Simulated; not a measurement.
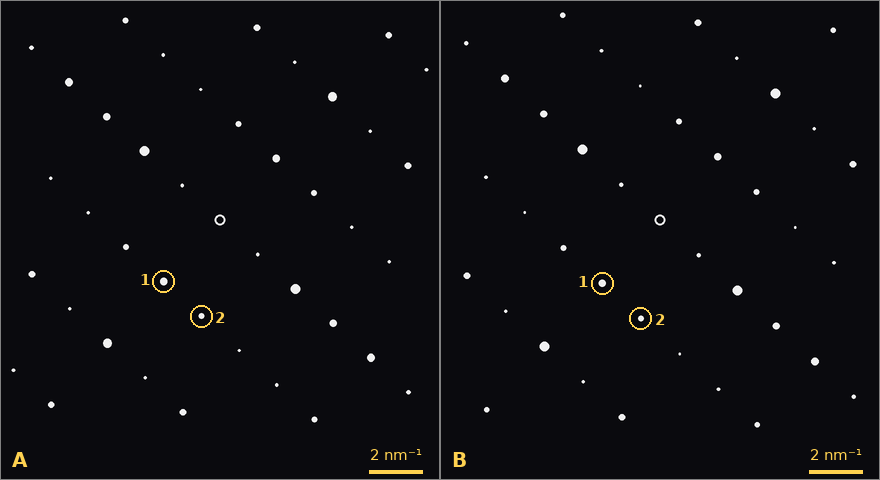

Kinematic electron diffraction patterns (200 kV, B = 0.5 Å², same scale) along [011] of the run's own cell, for the start and the end of one relaxation of Yb2TaGa6 with DFT, PAW plane waves, r2scan+U. k mesh 5×5×5. The start is a generated model structure, and the relaxation ends in the nearest stationary point of its symmetry, not necessarily the ground state. Spot 1 is 0 -1 1 and spot 2 is 1 -1 1 in both.

Start structure:

```
CELL_PARAMETERS angstrom
0.00000 4.37232 4.37232
4.37232 0.00000 4.37232
4.37232 4.37232 0.00000
ATOMIC_POSITIONS crystal
Ta 0.50000 0.50000 0.50000
Ga 0.78120 0.21880 0.21880
Ga 0.21880 0.78120 0.21880
Ga 0.21880 0.78120 0.78120
Ga 0.78120 0.21880 0.78120
Ga 0.21880 0.21880 0.78120
Ga 0.78120 0.78120 0.21880
Yb 0.25000 0.25000 0.25000
Yb 0.75000 0.75000 0.75000
```

Which pattern belongs to the start structure, and which to the relaxed one?

Answer. B is the start: its cell gives d(1) = 3.092 Å, d(2) = 2.637 Å and an angle of 31.5°. A is the relaxed structure, with d(1) = 3.174 Å (+2.7 %), d(2) = 2.707 Å (+2.7 %) and 31.5°.

Summarise the relaxation behind the change.

Answer. The volume changed by +8.2 % to 20.10 Å³ an atom; with the mean shift removed, the atoms moved by up to 0.06 Å relative to the cell; the space group stayed Fm-3m (No. 225); the free energy fell by 59 meV an atom. Relaxed cell: a = 6.348 Å, b = 6.348 Å, c = 6.348 Å, α = 60.00°, β = 60.00°, γ = 60.00°.

Time and hardware: the run behind this (9 atoms in its input) took 2.2 min on 2 threads of Arm Neoverse V1, with a peak memory of 1.3 GiB. Launch command: `dft run input.yaml --threads 2 --pin off --max-ram 2560MiB --backend cpu --events-out ev --progress --plain --runs-dir out`. The host was shared with other jobs. The program was a development build.
